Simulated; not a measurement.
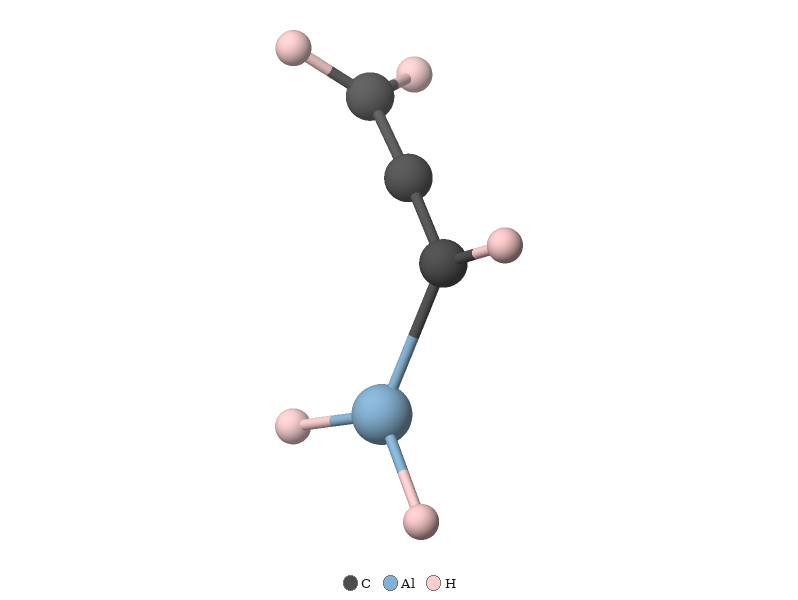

The computed structure is the end point of a PBE0-D4/def2-TZVP optimisation. No frequency run is at hand to confirm it as a minimum. Properties computed with RKS PBE0-D4/def2-TZVPP.

Computed properties:

The species is C₃H₅Al.
- HOMO energy (Kohn–Sham orbital): −7.18 eV
- LUMO energy (Kohn–Sham orbital): −1.61 eV
- HOMO–LUMO gap: 5.57 eV
- dispersion correction: −12.9 kJ/mol

Timing: a run of the PBE0-D4/def2-TZVPP calculation behind this (9 atoms in its input) took 3 s of wall time on 2 threads of Arm Neoverse V1. The host was shared, and the program was a development build.
